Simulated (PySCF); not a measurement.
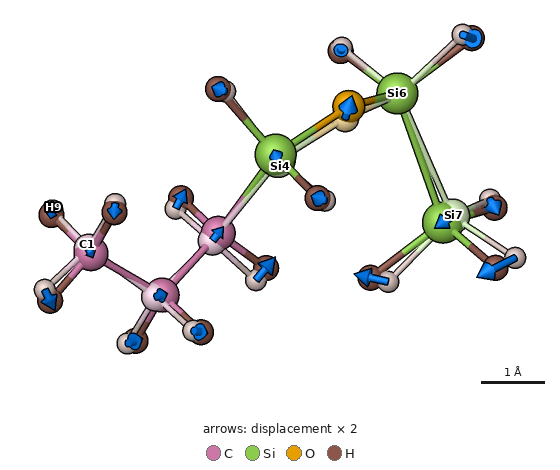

This is a relaxation of C₃H₁₄OSi₃. The starting structure is drawn faded, the final one solid; blue arrows show the displacements, 2 times their true length. The two geometries are superimposed by the best rigid fit.

The picture is a ball-and-stick view, seen at a tilt.

The start comes from GFN2-xTB. Its atoms were then displaced at random by about 0.01 Å.

Method: PBE0-D3(BJ)/def2-SVP geometry optimisation, gas phase in PySCF 2.14.0, density-fitted response routines. 

Q: What happened in the run?

A: The energy falls by 37.5 kJ/mol in 12 geometry steps. The largest move after the best rigid fit is that of an H atom, 0.42 Å. Largest moves by element: H 0.42 Å, O 0.24 Å, Si 0.19 Å, C 0.15 Å. Some distances before and after: O–Si 1.585 → 1.663 Å, H–Si 1.450 → 1.497 Å, C–Si 1.920 → 1.881 Å, Si–Si 2.314 → 2.351 Å. Bond angles that change, for instance: Si–O–Si 161.8° → 149.4°, Si–Si–H 115.6° → 109.0°, O–Si–H 105.4° → 110.5°.

Cost: the PBE0-D3(BJ)/def2-SVP geometry optimisation behind this (21 atoms in its input) took 3.8 min (wall time) on one thread of Arm Neoverse V1, with a peak memory of 0.77 GiB. The host was shared with other jobs, which can slow a run.
